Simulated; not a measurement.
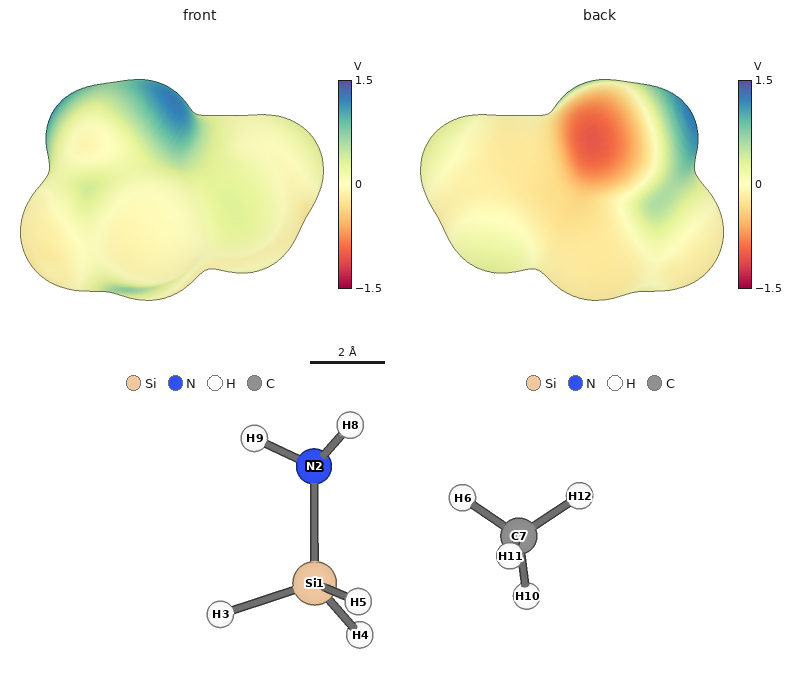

Figure. H$_{5}$NSi···CH$_{4}$. The molecular electrostatic potential painted on the density surface at 0.001 e/bohr³, seen from the front and from behind; the colour scale runs from red (negative) to blue (positive). The bare structure is drawn below in the same view.

Not at a stationary point (largest force 0.9 eV/Å).

These are results of RKS B3LYP/def2-SVPD, not measurements.

```xyz
12

Si   -1.2103    0.0839    0.7797
N     0.2885   -0.5584    1.5250
H    -2.2507    0.1771    1.8467
H    -1.0152    1.4526    0.2365
H    -1.6953   -0.8185   -0.2996
H     1.1665    0.2521   -0.4697
C     0.9664    0.3355   -1.5312
H     0.7577   -1.3405    1.0840
H     0.2861   -0.6787    2.5301
H     0.6019    1.3419   -1.7658
H     0.2137   -0.3970   -1.8400
H     1.8907    0.1500   -2.0955
```

Q: Describe the electrostatic potential map.

A: The most negative region (about −1.0 V, or −23 kcal/mol for a unit charge) lies over N2, the most positive (about +1.2 V, or +28 kcal/mol for a unit charge) over H8 and H9. N2 is a likely acceptor of a hydrogen bond.

Run time: the B3LYP/def2-SVPD relaxation behind this (12 atoms in its input) took 62 s of wall time on 4 threads of Arm Neoverse N1, with a peak memory of 0.31 GiB. Command: `dft run input.yaml --threads 4 --pin off --max-ram 5120MiB --backend cpu --events-out ev --progress --plain --runs-dir out`. The host was shared, so the time is rough. The program was a development build.
